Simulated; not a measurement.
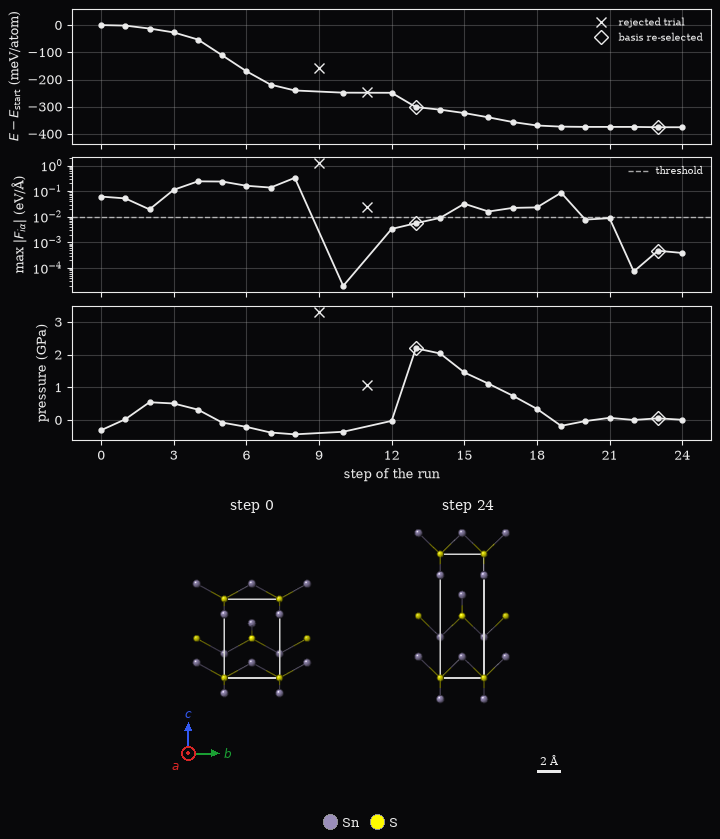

First and last geometry of a relaxation of a crystal of Sn₂S (built on the tetragonal zirconia_137 type), with the history of the run. Style: ball-and-stick. Shown: the cell of the calculation, along the a axis.

Case: anti-tetragonal zirconia type (P4_2/nmc, No. 137).

Method: DFT PBE, scalar-relativistic, plane waves, PAW. (plane-wave cutoff 420 eV; k-point mesh 8 × 8 × 6; occupations gaussian; smearing width 0.1 eV; no spin polarisation; cell and atoms relaxed; force threshold 0.01 eV/Å; at most 80 steps)

Read the history and describe the run.

Answer. The run was cut off at its time limit before the program reported convergence, but its last step already meets the force threshold: the largest component is 0.00039 eV/Å against 0.01 eV/Å. The pressure is within 0.01 GPa of its target. After 20 accepted moves (24 points after the start) the energy has fallen by 375 meV per atom. Largest force component: 0.061 eV/Å at the start, 0.00039 eV/Å at the end. The pressure goes from −0.31 to 0.01 GPa. The line search rejected the trial steps at points 9, 11 of the run, counted from 0. At 2 points the geometry stayed and the basis and grid were re-selected for the new cell (energy shift of 52.5 meV per atom at most each time). The largest moves relative to the cell, 0.25 Å, are those of Sn atoms. S stays in place. Cell: a = b 4.939 → 3.903 Å (−21.0 %), c 7.058 → 11.075 Å (+56.9 %). Volume −2.0 %. Among the contacts that change: S–Sn 2.822 → 2.716 Å. Among the angles between lasting bonds that change: S–Sn–S 122.1° → 91.9°, Sn–S–Sn 122.1° → 91.9°, Sn–S–Sn 103.5° → 118.9°. The space group stays P4_2/nmc (No. 137).

Timing: the PBE cell relaxation behind this (6 atoms in its input) was stopped at its time limit after 14 min of wall time on one thread of Intel Xeon Platinum 8488C (Sapphire Rapids), with a peak memory of 0.64 GiB. The command was `dft run input.yaml --threads 1 --pin off --max-ram 2560MiB --backend cpu --events-out ev --progress --plain --runs-dir out`. The host was shared, so the time is rough. The program was a development build.
